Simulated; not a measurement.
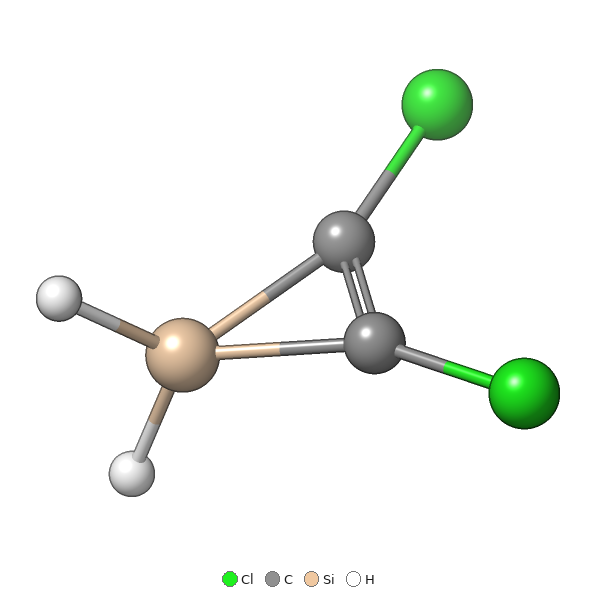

A ball-and-stick model of a molecule.

Computed geometry: PBE0-D4/def2-TZVP optimisation.

Describe the molecule.

It has 7 atoms: 2 carbon, 2 hydrogen, 2 chlorine and 1 silicon (C₂H₂Cl₂Si). Its SMILES string is `ClC1=C(Cl)[SiH2]1`. Independent rings (smallest set): 1 of 3 members. Among its groups: alkene, C–Cl bond, Si–H bond. This geometry has C2v symmetry.

The parts below concern this one geometry. Atoms keep their numbers from picture to picture.

## Geometry

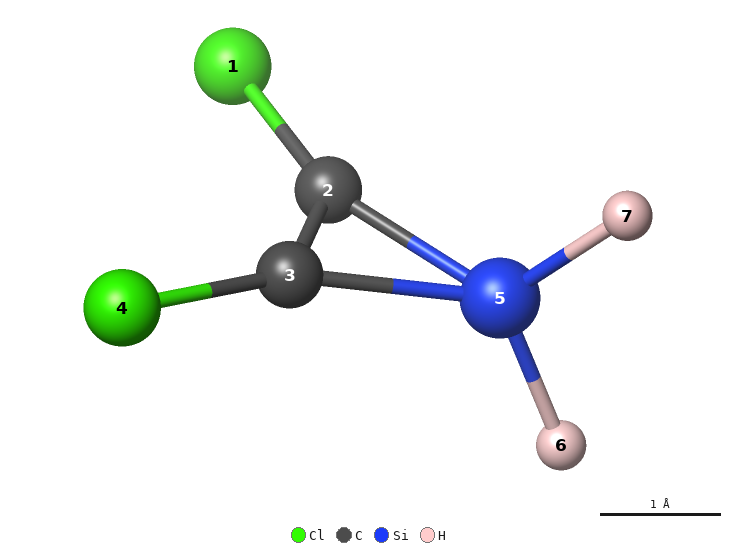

Numbered structure.

Give the bond lengths.

| bond | length (Å) | order |
| --- | --- | --- |
| Cl1–C2 | 1.692 | single |
| C2–C3 | 1.328 | double |
| C2–Si5 | 1.816 | single |
| C3–Cl4 | 1.692 | single |
| C3–Si5 | 1.816 | single |
| Si5–H6 | 1.482 | single |
| Si5–H7 | 1.482 | single |

## Vibrations

Harmonic vibrations computed with RKS PBE0-D4/def2-TZVP at a stationary point of the same level.

How many vibrational modes are there, and where do they lie?

Answer. 15 modes: 134, 196, 283, 439, 482, 574, 632, 652, 685, 924, 983, 1032, 1668, 2234, 2246 cm⁻¹.

## Dipole moment

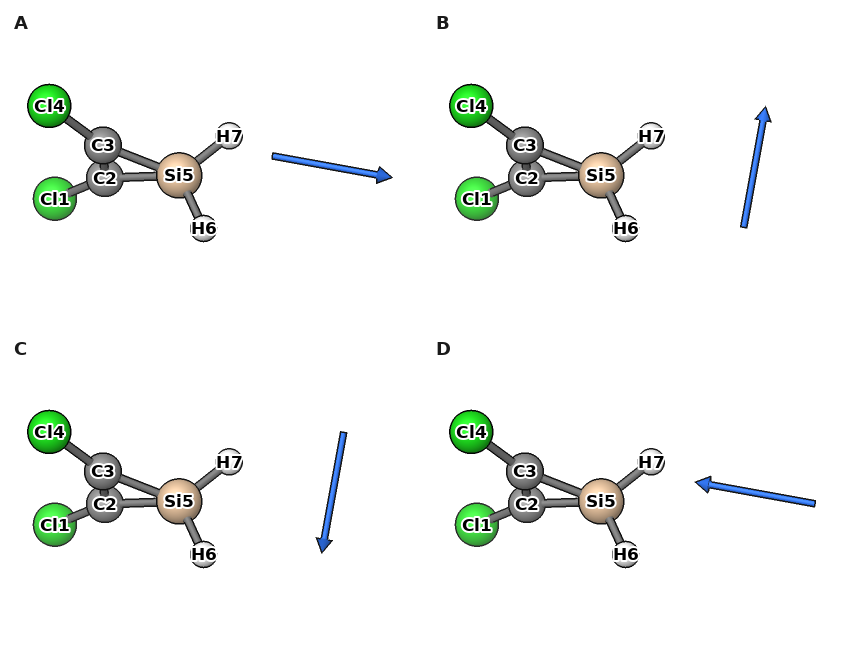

The same molecule four times, each with an arrow. Method: RKS r2SCAN-D4/def2-TZVPP.

Which arrow points along the dipole moment, from the negative to the positive end?

Answer. A. The dipole moment is 1.54 D; it points from the side of Cl1, Cl4 to the side of H6, H7 (the outermost atoms at the two ends).

## Charges

The questions are on Mulliken charges. Method: RKS B3LYP-D4/def2-TZVPP.

List the Mulliken charges.

| atom | value (e) |
| --- | --- |
| Cl1 | −0.05 |
| C2 | −0.05 |
| C3 | −0.05 |
| Cl4 | −0.05 |
| Si5 | 0.31 |
| H6 | −0.06 |
| H7 | −0.06 |

Mulliken values depend strongly on the basis set and can even reverse the polarity of a bond.

Wall time of the runs with 7 atoms in the input: B3LYP-D4/def2-TZVPP single point, 7.5 s; r2SCAN-D4/def2-TZVPP single point, 8.5 s; PBE0-D4/def2-TZVP relaxation, 37 s; PBE0-D4/def2-TZVP vibrational analysis, 2.8 min. They ran on 2 threads of Arm Neoverse V1. Launch command: `dft run in.yaml --threads 2 --pin off --events-out ev --progress --plain --max-ram 4352MiB`. This isn't a like-for-like benchmark. The hosts were shared, and the program was a development build.
